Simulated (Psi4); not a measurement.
# Single-point calculation, with input and output: MoCl4O (charge +1)

- system: MoCl4O, charge +1, multiplicity 2
- method: wB97X/def2-SVP, UKS (Psi4 1.11)

The run did not end well. The geometry is that of the parent species in another charge or spin state. The geometry comes from this level: PBE0-D4/def2-TZVP.

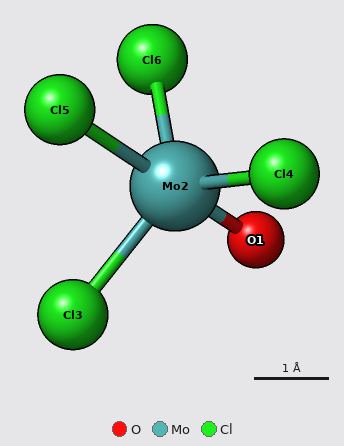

Fig. 1: The structure as given in the input (ball-and-stick view, seen at a tilt; atoms are numbered from 1 in the order of the input). Sticks mark near contacts. Bond lengths as drawn: Cl–Mo 2.23 to 2.37 Å and Mo–O 1.67 Å.

## What the run reported

```csv
quantity,value
outcome,not converged
hardware,"1 thread of AMD EPYC (Zen 3), 128 GiB of memory available, shared host"
wall time,3.6 min
peak memory,0.88 GiB
```

The run did not converge: “Could not converge SCF iterations in 100 iterations.” Its last values are not results.

## Input file (cl4moo.inp)
```
memory 2200 mb

molecule m {
  1 2
  O     -0.647300    -1.552840     0.739910
  Mo    -0.060260    -0.144860     0.068810
  Cl     2.064980    -0.754570     0.382320
  Cl    -1.047850    -0.541190    -1.894310
  Cl     0.775250     1.861870    -0.884910
  Cl    -1.084830     1.131590     1.588170
  symmetry c1
  no_reorient
  no_com
}

set {
  basis                def2-SVP
  reference            uks
  puream               true
  e_convergence        1e-09
  d_convergence        1e-08
  scf_type             pk
  dft_radial_points    99
  dft_spherical_points 590
  maxiter              100
}

E, wfn = energy('wb97x', return_wfn=True)
```

Command:
```bash
psi4 cl4moo.inp cl4moo.out -n 1
```

## What the program printed
```
Psi4 1.11 release

   => Loading Basis Set <=

    Name: DEF2-SVP
    Role: ORBITAL
    Keyword: BASIS

    !!!  WARNING: ECP capability is in beta. Please check occupations closely.  !!!

         ---------------------------------------------------------
                                   SCF
                              UKS Reference
                        1 Threads,   2098 MiB Core
         ---------------------------------------------------------

  ==> Geometry <==

    Molecular point group: c1
    Full point group: C1

    Geometry (in Angstrom), charge = 1, multiplicity = 2:

       Center              X                  Y                   Z               Mass
    ------------   -----------------  -----------------  -----------------  -----------------
         O           -0.647300000000    -1.552840000000     0.739910000000    15.994914619570
         MO          -0.060260000000    -0.144860000000     0.068810000000    97.905404820000
         CL           2.064980000000    -0.754570000000     0.382320000000    34.968852682000
         CL          -1.047850000000    -0.541190000000    -1.894310000000    34.968852682000
         CL           0.775250000000     1.861870000000    -0.884910000000    34.968852682000
         CL          -1.084830000000     1.131590000000     1.588170000000    34.968852682000

  Running in c1 symmetry.

  Rotational constants: A =      0.03456  B =      0.03454  C =      0.03230 [cm^-1]
  Rotational constants: A =   1036.07329  B =   1035.43851  C =    968.24986 [MHz]
  Nuclear repulsion =  614.411582442845543

  Charge       = 1
  Multiplicity = 2
  Electrons    = 89
  Nalpha       = 45
  Nbeta        = 44

  ==> Algorithm <==

  SCF Algorithm Type is PK.
  DIIS enabled.
  MOM disabled.
  Fractional occupation disabled.
  Guess Type is SAD.
  Energy threshold   = 1.00e-09
  Density threshold  = 1.00e-08
  Integral threshold = 1.00e-12

  ==> Primary Basis <==

  Basis Set: DEF2-SVP
    Blend: DEF2-SVP
    Number of shells: 49
    Number of basis functions: 117
    Number of Cartesian functions: 127
    Spherical Harmonics?: true
    Max angular momentum: 3

  Core potential: DEF2-SVP
    Number of shells: 4
    Number of ECP primitives: 14
    Number of ECP core electrons: 28
    Max angular momentum: 3

  ==> DFT Potential <==

   => LibXC <=

    Version 7.1.2

   => Composite Functional: WB97X <=

    wB97X Hyb-GGA Exchange-Correlation Functional

    Deriv               =              1
    GGA                 =           TRUE
    Meta                =          FALSE

    Exchange Hybrid     =           TRUE
    MP2 Hybrid          =          FALSE

   => Exchange-Correlation Functionals <=

    1.0000   wB97X range-separated functional

   => Exact (HF) Exchange <=

    0.8423            HF,LR [omega = 0.3000]
    0.1577               HF

   => LibXC Density Thresholds  <==

    XC_HYB_GGA_XC_WB97X:  1.00E-14

   => Molecular Quadrature <=

    Radial Scheme          =       TREUTLER
    Pruning Scheme         =           NONE
    Nuclear Scheme         =       TREUTLER

    Blocking Scheme        =         OCTREE
    BS radius alpha        =              1
    Pruning alpha          =              1
    Radial Points          =             99
    Spherical Points       =            590
    Total Points           =         332388
    Total Blocks           =           2557
    Max Points             =            256
    Max Functions          =            105
    Weights Tolerance      =       1.00E-15

  ==> Integral Setup <==

  Using in-core PK algorithm.
   Calculation information:
      Number of atoms:                   6
      Number of AO shells:              49
      Number of primitives:            103
      Number of atomic orbitals:       127
      Number of basis functions:       117

      Integral cutoff                 1.00e-12
      Number of threads:                 1

  Performing in-core PK
  Using 71487468 doubles for integral storage.
  We computed 560390 shell quartets total.
  Whereas there are 750925 unique shell quartets.

  Computing range-separated integrals for PK
  We computed 560390 wK shell quartets total.
  Whereas there are 750925 wK unique shell quartets.

  ==> DiskJK: Disk-Based J/K Matrices <==

    J tasked:                  Yes
    K tasked:                  Yes
    wK tasked:                 Yes
    Omega:               3.000E-01
    Memory [MiB]:             1429
    Schwarz Cutoff:          1E-12

  Cached 16.7% of DFT collocation blocks in 0.123 [GiB].

  Minimum eigenvalue in the overlap matrix is 7.2822845159E-03.
  Reciprocal condition number of the overlap matrix is 1.8017303629E-03.
    Using symmetric orthogonalization.

  ==> Pre-Iterations <==

  SCF Guess: Superposition of Atomic Densities via on-the-fly atomic UHF (no occupation information).

   -------------------------
    Irrep   Nso     Nmo
   -------------------------
     A        117     117
   -------------------------
    Total     117     117
   -------------------------

  ==> Iterations <==

                        Total Energy        Delta E     RMS |[F,P]|

   @UKS iter SAD: -1983.04389714570198   -1.98304e+03   0.00000e+00
   @UKS iter   1: -1982.38189850331196    6.61999e-01   1.10317e-02 ADIIS/DIIS
   @UKS iter   2: -1974.57032939006535    7.81157e+00   3.43403e-02 ADIIS/DIIS
   @UKS iter   3: -1983.16126209817912   -8.59093e+00   4.72943e-03 ADIIS/DIIS
   @UKS iter   4: -1983.25472950800417   -9.34674e-02   2.66469e-03 ADIIS/DIIS
   @UKS iter   5: -1983.28451766555031   -2.97882e-02   1.28512e-03 ADIIS/DIIS
   @UKS iter   6: -1983.29366489453787   -9.14723e-03   6.63341e-04 ADIIS/DIIS
   @UKS iter   7: -1983.29743286116309   -3.76797e-03   1.29972e-04 ADIIS/DIIS
   @UKS iter   8: -1983.29820811257150   -7.75251e-04   1.05724e-04 ADIIS/DIIS
   @UKS iter   9: -1983.29880532650213   -5.97214e-04   5.34233e-05 DIIS
[... 81 lines of further cycles ...]
   @UKS iter  91: -1983.29905525312233   -1.29758e-08   4.64137e-07 DIIS
   @UKS iter  92: -1983.29905521127989    4.18424e-08   6.47310e-07 DIIS
   @UKS iter  93: -1983.29905500158065    2.09699e-07   1.77324e-06 DIIS
   @UKS iter  94: -1983.29905467522462    3.26356e-07   3.61566e-06 DIIS
   @UKS iter  95: -1983.29905474228667   -6.70620e-08   3.22715e-06 DIIS
   @UKS iter  96: -1983.29905484104756   -9.87609e-08   2.49092e-06 DIIS
   @UKS iter  97: -1983.29905485365020   -1.26026e-08   2.34387e-06 DIIS
   @UKS iter  98: -1983.29905488250711   -2.88569e-08   2.21564e-06 DIIS
   @UKS iter  99: -1983.29905512452774   -2.42021e-07   5.34846e-07 DIIS
   @UKS iter 100: -1983.29905509438186    3.01459e-08   9.46616e-08 DIIS

PsiException: Could not converge SCF iterations in 100 iterations.

  Failed to converge.

psi4.driver.p4util.exceptions.SCFConvergenceError: Could not converge SCF iterations in 100 iterations.

Printing out the relevant lines from the Psithon --> Python processed input file:
    core.set_global_option("D_CONVERGENCE", 1e-08)
    core.set_global_option("SCF_TYPE", "pk")
    core.set_global_option("DFT_RADIAL_POINTS", 99)
    core.set_global_option("DFT_SPHERICAL_POINTS", 590)
    core.set_global_option("MAXITER", 100)
--> E, wfn = energy('wb97x', return_wfn=True)

!-------------------------------------------------------!
!                                                       !
!  Could not converge SCF iterations in 100 iterations. !
!                                                       !
!-------------------------------------------------------!

    Psi4 run time: 0:03:32.01
```
